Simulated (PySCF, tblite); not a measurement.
**C₆H₃F₃O₂: geometry, infrared bands and NMR shifts**

Wanted: the infrared bands and NMR shifts of C₆H₃F₃O₂ (`C=C(F)C1=CC(F)(F)C(=O)O1`), by calculation.

Programs: tblite 0.8.0 and PySCF 2.14.0, with density-fitted response routines of our own. Each step states its level of theory. These are calculated values for one molecule in the gas phase, unless marked as measured. Atoms count from 0, in the outputs and in this text.

## 1. The molecule as given

14 atoms, charge 0, multiplicity 1; geometry from: force field or distance geometry start.

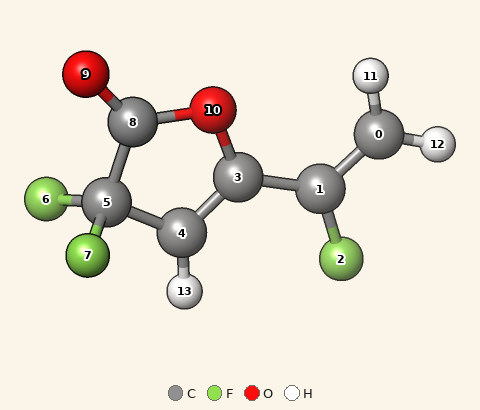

As it starts; carbon grey, fluorine green, oxygen red, hydrogen white, atoms numbered.

## 2. Optimising the geometry with GFN2-xTB

Job settings and geometry (Å):

```
{"job": {"kind": "relax", "xc": "GFN2-xTB", "basis": "xTB"}, "charge": 0, "multiplicity": 1}
C      2.406700     0.623700     1.067900
C      1.737100     0.000300     0.115100
F      2.507400    -0.695300    -0.787200
C      0.266900     0.015100     0.019200
C     -0.370700    -0.631000    -0.916100
C     -1.834400    -0.412700    -0.731000
F     -2.308200     0.196800    -1.865800
F     -2.415800    -1.638900    -0.528200
C     -1.869500     0.436600     0.475700
O     -2.956300     0.865000     0.999500
O     -0.572300     0.661800     0.890500
H      1.911200     1.207200     1.860000
H      3.465800     0.593700     1.113100
H      0.031300    -1.222800    -1.735000
```

On the command line:

```sh
> OMP_NUM_THREADS=1 python probes_run.py task.json out
```

One launch serves the whole session: the jobs run in the order shown.

Output:

```text
step      E/eV     max force
  0    -996.64479    6.150
  1    -996.85200    9.226
  2    -997.20483    2.199
  3    -997.27974    1.171
  4    -997.40455    1.891
  5    -997.45934    1.107
  6    -997.47985    0.249
  7    -997.48531    0.218
  8    -997.49484    0.368
  9    -997.49794    0.223
 10    -997.50035    0.138
 11    -997.50198    0.156
 12    -997.50344    0.128
 13    -997.50445    0.115
 14    -997.50592    0.132
 15    -997.50808    0.242
 16    -997.51032    0.254
 17    -997.51181    0.145
 18    -997.51277    0.096
 19    -997.51384    0.152
 20    -997.51524    0.207
 21    -997.51666    0.199
 22    -997.51769    0.106
 23    -997.51848    0.130
 24    -997.51929    0.157
 25    -997.51998    0.109
 26    -997.52040    0.065
 27    -997.52063    0.052
 28    -997.52083    0.071
 29    -997.52104    0.068
 30    -997.52119    0.036
 31    -997.52126    0.017
 32    -997.52130    0.019
 33    -997.52133    0.019
 34    -997.52134    0.009
```

Relaxation path: (not every step is listed)

```csv
step,energy from step 0 (eV),largest force (eV/Å)
0,0.0000,6.1497
1,-0.2072,9.2260
2,-0.5600,2.1994
3,-0.6350,1.1711
4,-0.7598,1.8914
5,-0.8146,1.1067
6,-0.8351,0.2491
7,-0.8405,0.2182
8,-0.8501,0.3684
10,-0.8556,0.1377
12,-0.8587,0.1282
14,-0.8611,0.1324
16,-0.8655,0.2542
18,-0.8680,0.0956
20,-0.8705,0.2070
22,-0.8729,0.1064
24,-0.8745,0.1570
26,-0.8756,0.0647
28,-0.8760,0.0710
29,-0.8763,0.0682
30,-0.8764,0.0363
31,-0.8765,0.0168
32,-0.8765,0.0192
33,-0.8765,0.0187
34,-0.8766,0.0091
```

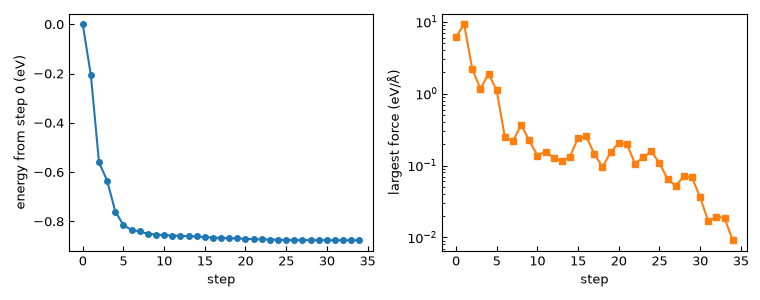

Energy and force, step by step.

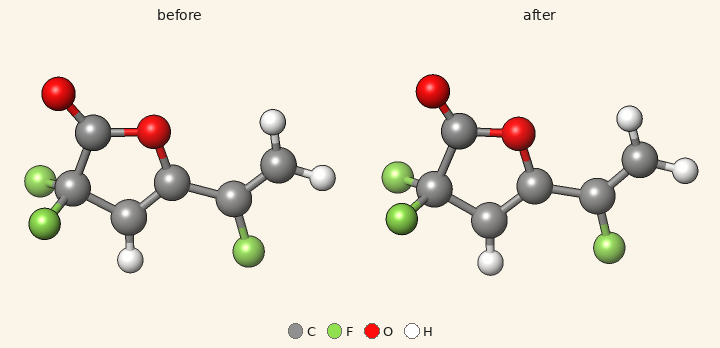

The geometry before (left) and after (right).

Distances of close pairs at the start and the end, largest changes first:

```
  bond  before (Å)  after (Å)  change (Å)
 C8–O9       1.280      1.184      -0.096
 C5–C8       1.476      1.566      +0.090
 C3–C4       1.303      1.338      +0.035
 C1–F2       1.375      1.346      -0.029
C0–H11       1.102      1.074      -0.028
C8–O10       1.380      1.353      -0.028
 C1–C3       1.473      1.452      -0.022
C4–H13       1.087      1.071      -0.017
```

The next job starts from the end point, and lists it.

## 3. Infrared spectrum with GFN2-xTB

Job settings and geometry (Å):

```
{"job": {"kind": "ir", "xc": "GFN2-xTB", "basis": "xTB"}, "charge": 0, "multiplicity": 1}
C      2.359098     0.673546     1.133191
C      1.752274     0.015948     0.153753
F      2.459400    -0.669551    -0.763804
C      0.319044    -0.060295    -0.063376
C     -0.364180    -0.700325    -1.019589
C     -1.819007    -0.452367    -0.779264
F     -2.442481     0.181574    -1.804884
F     -2.535309    -1.583010    -0.552558
C     -1.784263     0.452602     0.498851
O     -2.696566     0.922422     1.089066
O     -0.484681     0.619628     0.834570
H      1.780235     1.215016     1.857285
H      3.430739     0.675440     1.217902
H      0.025018    -1.291101    -1.823309
```

Output:

```text
mode    cm-1     km/mol
  1      57.4      2.91
  2      88.0      5.12
  3     132.9      0.01
  4     136.3      3.13
  5     190.9      9.27
  6     286.7      6.96
  7     305.8      0.55
  8     334.3      0.32
  9     385.8     14.24
 10     422.2     15.79
 11     510.7      3.92
 12     570.9      0.37
 13     600.6      1.24
 14     635.2     19.04
 15     640.2      2.79
 16     704.0     37.44
 17     720.2     15.38
 18     755.6      7.54
 19     760.1      3.59
 20     891.1     44.34
 21     910.9      1.01
 22     933.8     39.60
 23    1025.3    199.05
 24    1030.5    145.73
 25    1049.8     51.94
 26    1124.6    236.83
 27    1136.6    159.53
 28    1233.3    133.07
 29    1293.2      0.25
 30    1348.0      4.78
 31    1643.8     69.62
 32    1668.7     36.91
 33    1860.2    468.40
 34    3133.7      7.60
 35    3179.6      0.88
 36    3189.7     13.98
```

The strongest bands and the atoms that carry them (share of the mass-weighted mode):

```csv
cm⁻¹,km/mol,atoms
1025,199.1,"C5 71 %, F7 13 %, F6 12 %"
1030,145.7,"O10 24 %, C5 22 %, C4 15 %"
1050,51.9,"H13 44 %, C8 20 %, O10 15 %, C5 11 %"
1125,236.8,"C5 29 %, C8 17 %, O10 12 %, C4 10 %"
1137,159.5,"C5 24 %, O10 15 %, C3 14 %, H13 12 %"
1233,133.1,"C5 48 %, C4 19 %, H13 13 %"
1644,69.6,"C3 54 %, C4 39 %"
1860,468.4,"C8 62 %, O9 38 %"
```

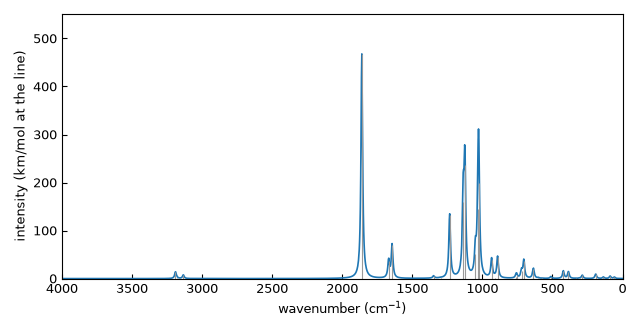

The infrared spectrum from these modes, unscaled. Lines are broadened to a width of 14 cm⁻¹ (Lorentzian).

## 4. Shielding tensors: PBE0/pcSseg-1

The job, as its differences from that of step 3:

```diff
@@ -1,2 +1,2 @@
-{"job": {"kind": "ir", "xc": "GFN2-xTB", "basis": "xTB"}, "charge": 0, "multiplicity": 1}
+{"job": {"kind": "nmr", "xc": "PBE0", "basis": "pcSseg-1"}, "charge": 0, "multiplicity": 1}
 C      2.359098     0.673546     1.133191
```

Method: GIAO PBE0/pcSseg-1 NMR shielding, non-relativistic, gas phase.

Output:

```text
coarse grid: 13808 points
cycle   1  E = -679.2250910218  dE =  2.290e+00  |g| = 1.223e+00  |ddm| = 3.726e+00
cycle   2  E = -678.4485006192  dE =  7.766e-01  |g| = 2.406e+00  |ddm| = 2.469e+00
cycle   3  E = -679.4768701037  dE = -1.028e+00  |g| = 3.288e-01  |ddm| = 1.841e+00
cycle   4  E = -679.4938408361  dE = -1.697e-02  |g| = 1.395e-01  |ddm| = 3.108e-01
cycle   5  E = -679.4969096207  dE = -3.069e-03  |g| = 3.085e-02  |ddm| = 9.411e-02
cycle   6  E = -679.4970948677  dE = -1.852e-04  |g| = 1.242e-02  |ddm| = 3.335e-02
cycle   7  E = -679.4971251234  dE = -3.026e-05  |g| = 4.168e-03  |ddm| = 1.219e-02
cycle   8  E = -679.4971291334  dE = -4.010e-06  |g| = 9.282e-04  |ddm| = 3.726e-03
final grid: 140592 points
cycle   9  E = -679.6040578395  dE = -3.573e-05  |g| = 1.403e-02  |ddm| = 3.347e-02
cycle  10  E = -679.6039917786  dE =  6.606e-05  |g| = 2.404e-02  |ddm| = 2.523e-02
cycle  11  E = -679.6040916063  dE = -9.983e-05  |g| = 2.746e-03  |ddm| = 1.659e-02
cycle  12  E = -679.6040930063  dE = -1.400e-06  |g| = 5.226e-04  |ddm| = 2.033e-03
cycle  13  E = -679.6040930475  dE = -4.122e-08  |g| = 1.765e-04  |ddm| = 4.951e-04
cycle  14  E = -679.6040930535  dE = -5.964e-09  |g| = 7.341e-05  |ddm| = 1.958e-04
cycle  15  E = -679.6040930547  dE = -1.193e-09  |g| = 1.881e-05  |ddm| = 7.187e-05
cycle  16  E = -679.6040930548  dE = -7.685e-11  |g| = 3.934e-06  |ddm| = 2.106e-05
converged SCF energy = -679.6040930548

GIAO shielding tensors (ppm)
atom      isotropic    diamagn.    paramagn.     s11        s22        s33       span
  0 C       77.855     257.588    -179.733    -22.507     86.413    169.659    192.166
  1 C       23.534     245.787    -222.254    -75.954     68.266     78.288    154.242
  2 F      296.523     474.018    -177.495    207.873    311.631    370.064    162.190
  3 C       25.480     257.565    -232.085    -82.514     61.616     97.337    179.851
  4 C       77.598     252.943    -175.345     -4.056     84.582    152.268    156.324
  5 C       66.757     251.099    -184.341     44.412     73.775     82.085     37.673
  6 F      288.842     470.012    -181.171    183.817    331.439    351.269    167.453
  7 F      288.681     470.044    -181.363    183.515    331.415    351.113    167.599
  8 C       18.564     247.690    -229.126    -86.264     55.915     86.040    172.304
  9 O     -126.366     394.820    -521.186   -438.233   -266.588    325.721    763.954
 10 O       92.828     403.636    -310.808    -66.363    143.654    201.194    267.556
 11 H       25.938      31.317      -5.379     23.789     23.903     30.122      6.333
 12 H       25.941      27.294      -1.352     23.507     24.540     29.777      6.271
 13 H       25.588      31.595      -6.008     23.360     25.601     27.802      4.442
```

Run time: 64 s. Hardware: 1 thread, shared host.

Shifts follow as δ = σ(reference) − σ, with reference shieldings (ppm) from runs at the same level and on the same kind of geometry: ¹H TMS 31.72, ¹³C TMS 186.9, ¹⁹F CFCl3 170.9, ¹⁷O H2O 336.1. The references are single molecules in the gas phase, so shifts against H2O, NH3 or PH3 are not on the usual liquid scales. Atoms listed in one row are averaged.

| atoms | environment | σ (ppm) | δ (ppm) | δ scaled to CDCl3 |
| --- | --- | --- | --- | --- |
| C8 | ester carbonyl carbon | 18.6 | 168.4 | 162.4 |
| C1 | fully substituted alkene carbon | 23.5 | 163.4 | 157.6 |
| C3 | alkene carbon bearing oxygen | 25.5 | 161.4 | 155.7 |
| C5 | fully substituted sp3 carbon bonded to 2 F, α to a carbonyl | 66.8 | 120.2 | 115.4 |
| C4 | β carbon of an enol-ether or enamine type C=C | 77.6 | 109.3 | 104.8 |
| C0 | terminal =CH2 carbon | 77.9 | 109.1 | 104.5 |
| H13 | hydrogen on a β carbon of an enol-ether or enamine type C=C | 25.59 | 6.13 | 5.88 |
| H11 | hydrogen on a terminal =CH2 carbon | 25.94 | 5.78 | 5.55 |
| H12 | hydrogen on a terminal =CH2 carbon | 25.94 | 5.78 | 5.55 |
| F6, F7 | fluorine of a CF2 group | 288.8 | -117.8 | – |
| F2 | vinylic fluorine | 296.5 | -125.6 | – |
| O9 | ester carbonyl oxygen | -126.4 | 462.4 | – |
| O10 | ester alkoxy oxygen | 92.8 | 243.3 | – |

The scaled column applies a straight-line fit of computed shieldings to shifts measured in CDCl3, and one for carbons that bear F (root-mean-square error 0.16 ppm for H, 1.9 ppm for C).

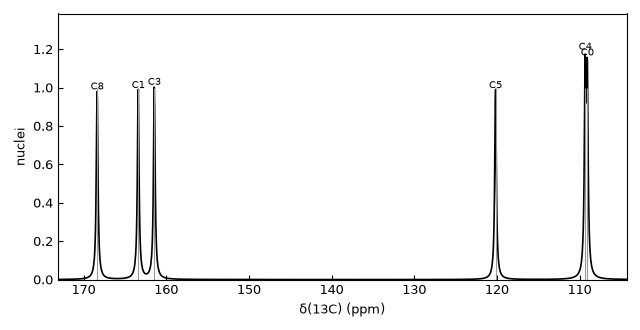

¹³C lines at the computed shifts, without couplings. Lines are broadened to a width of 0.24 ppm (Lorentzian).

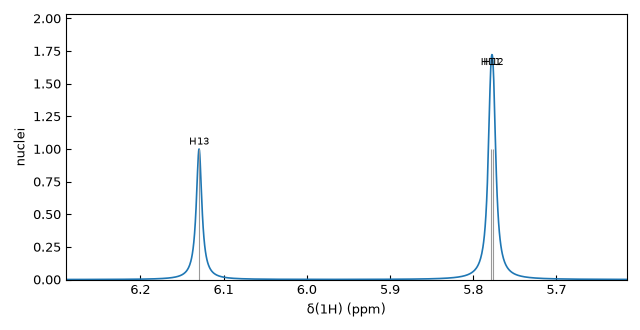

¹H lines at the computed shifts, without couplings. Lines are broadened to a width of 0.01 ppm (Lorentzian).

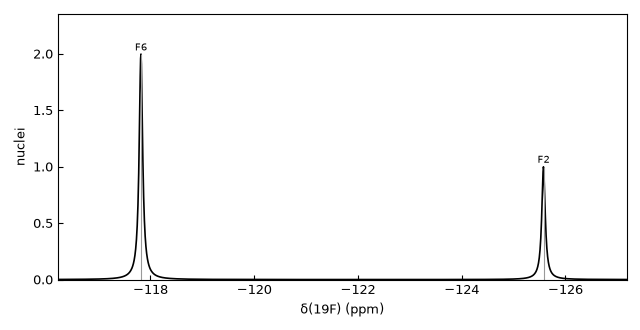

¹⁹F lines at the computed shifts, without couplings. Lines are broadened to a width of 0.08 ppm (Lorentzian).

Charges from the same density, by scheme (e):

| atoms | Mulliken | IAO | Hirshfeld | ESP fit |
| --- | --- | --- | --- | --- |
| C0 | -0.13 | -0.33 | -0.09 | -0.45 |
| C1 | 0.25 | 0.28 | 0.08 | 0.25 |
| F2 | -0.26 | -0.26 | -0.07 | -0.16 |
| C3 | 0.14 | 0.19 | 0.07 | 0.15 |
| C4 | -0.09 | -0.25 | -0.10 | -0.43 |
| C5 | 0.44 | 0.51 | 0.17 | 0.55 |
| F6, F7 | -0.28 | -0.28 | -0.10 | -0.23 |
| C8 | 0.52 | 0.50 | 0.20 | 0.55 |
| O9 | -0.31 | -0.35 | -0.21 | -0.42 |
| O10 | -0.43 | -0.31 | -0.08 | -0.26 |

IAO charges:

C0 -0.33; C1 0.28; F2 -0.26; C3 0.19; C4 -0.25; C5 0.51; F6 -0.28; F7 -0.28; C8 0.50; O9 -0.35; O10 -0.31; H11 0.19; H12 0.19; H13 0.20

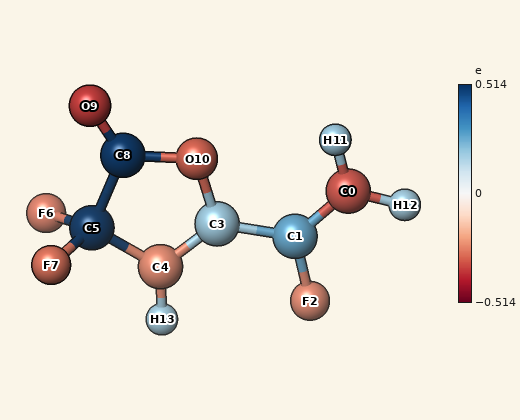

IAO charges, as colours on the atoms.

Mayer bond orders: C0–C1 1.86, C1–F2 0.97, C1–C3 1.01, C3–C4 1.63, C4–C5 1.02, C5–F6 0.94, C5–F7 0.94, C5–C8 0.89, C8–O9 2.11, C8–O10 1.02, O10–C3 0.95.

Ring of atoms C3, C4, C5, C8, O10: NICS(0) -0.9, NICS(1) -2.2, NICS(1)zz 0.3 ppm.

The fields below are evaluated on a grid from the run's orbitals.

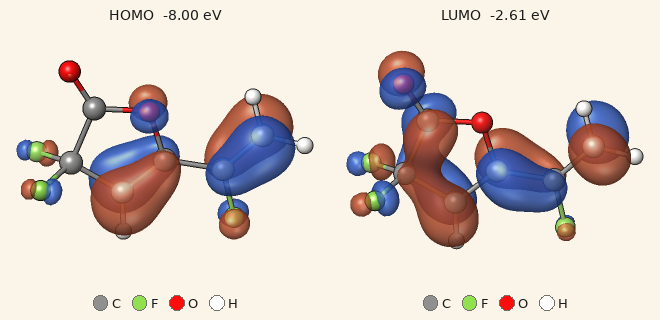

Frontier orbitals at PBE0/pcSseg-1; each surface holds 70 % of the orbital's density, blue and red mark the sign.

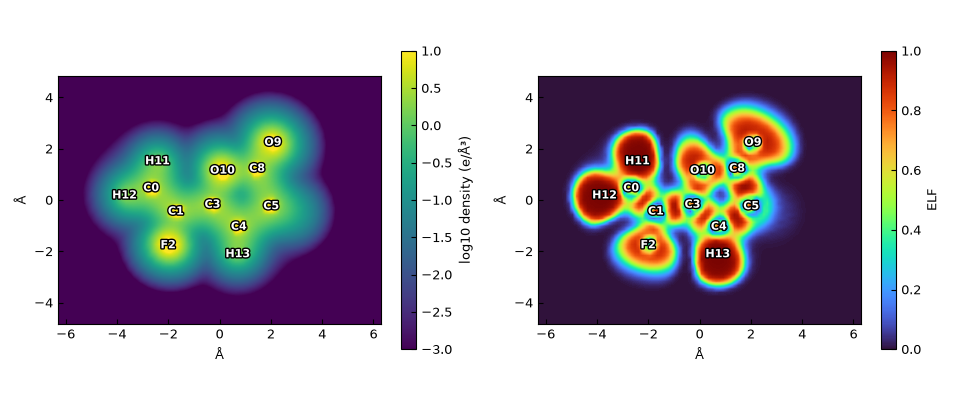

Density (left) and ELF (right) in a plane through or near 12 of the atoms.

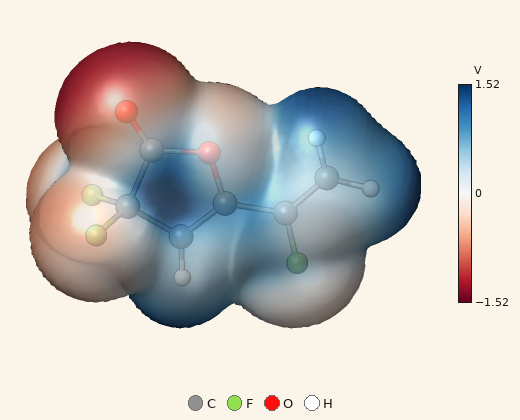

The potential that a unit positive charge feels on the 0.002 e/bohr³ surface, from -1.24 V near O9 to 1.52 V near C8.

## 5. Outcome

| quantity | value |
| --- | --- |
| strongest single infrared mode (GFN2-xTB) | 1860 cm⁻¹, 468 km/mol |
| zero-point energy (GFN2-xTB) | 49.9 kcal/mol |
| ¹³C shifts against TMS (PBE0/pcSseg-1) | 168.4, 163.4, 161.4, 120.2, 109.3, 109.1 ppm |
| ¹H shifts against TMS (PBE0/pcSseg-1) | 6.13, 5.78, 5.78 ppm |
| ¹⁹F shifts against CFCl3 (PBE0/pcSseg-1) | -117.8, -125.6 ppm |
| ¹⁷O shifts against H2O (PBE0/pcSseg-1) | 462.4, 243.3 ppm |
| surface potential, least and greatest | -1.24 V and 1.52 V |

**Reading.** Relaxing lowered the energy by 0.877 eV in 34 steps; the bonded pair that moved most is C8–O9, from 1.280 to 1.184 Å. No mode is imaginary among the 36: a minimum at this level. The strongest single mode, at 1860 cm⁻¹, moves mainly C8 and O9. GFN2-xTB is a fitted tight-binding method: band positions and strengths are rough. Its intensities can rank the bands wrongly. The most deshielded carbon is C8 (ester carbonyl carbon), at 168.4 ppm: it is a carbonyl in resonance with an O or N lone pair, the region of acids, esters and amides. H13 (hydrogen on a β carbon of an enol-ether or enamine type C=C) lies farthest downfield among hydrogen, at 6.13 ppm; olefinic region. At PBE0/pcSseg-1: Shielding is most anisotropic at O9 (span 764 ppm, paramagnetic term -521 ppm). At PBE0/pcSseg-1, counted by nearest atom on the grid, the HOMO lies on C4 29 %; C0 23 %, the LUMO on C0, C3, C4 about 16 % each; C8 10 %.
